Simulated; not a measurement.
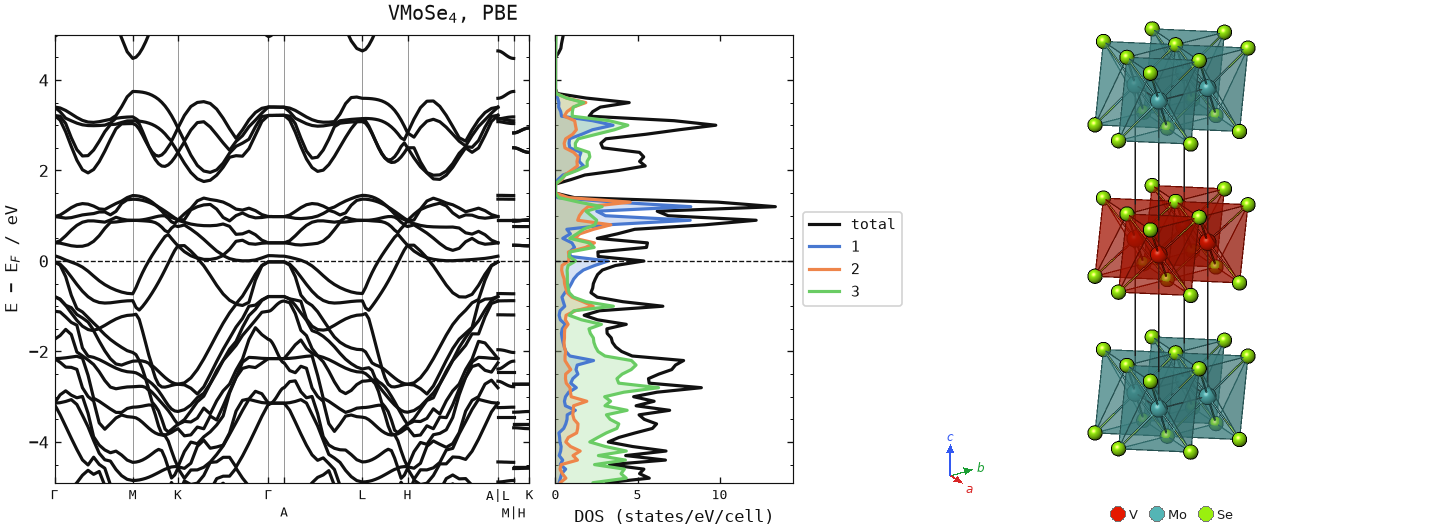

Band structure and density of states, beside the structure. Energies are counted from the Fermi level. The partial curves are projected on Löwdin-orthogonalised atomic shells.

The material is VMoSe$_{4}$, space group P-3m1 (No. 164), 6 atoms in the cell; a = 3.31 Å, b = 3.31 Å, c = 14.22 Å, α = 90.00°, β = 90.00°, γ = 120.00°.

Computed with an electronic-structure code: DFT PBE, scalar-relativistic, plane waves, PAW, no spin polarisation, 12×12×4 k mesh, 420 eV cutoff, Gaussian smearing of 0.1 eV.

The numbered curves are projections. Which is which? The candidates: Mo 4d, Se 4p, V 3d.

1 is V 3d; 2 is Mo 4d; 3 is Se 4p.

Is there a gap at the Fermi level?

A metal: bands cross the Fermi level along this path.

The run has no spin polarisation, so a magnetic state may lie lower. The structure is an invented one, so it need not be a known or stable phase.

Run time: the PBE single point behind this (6 atoms in its input) took 92 s on one thread of Intel Xeon 6975P-C (Granite Rapids), with a peak memory of 0.96 GiB. The host was shared, and the program was a development build.
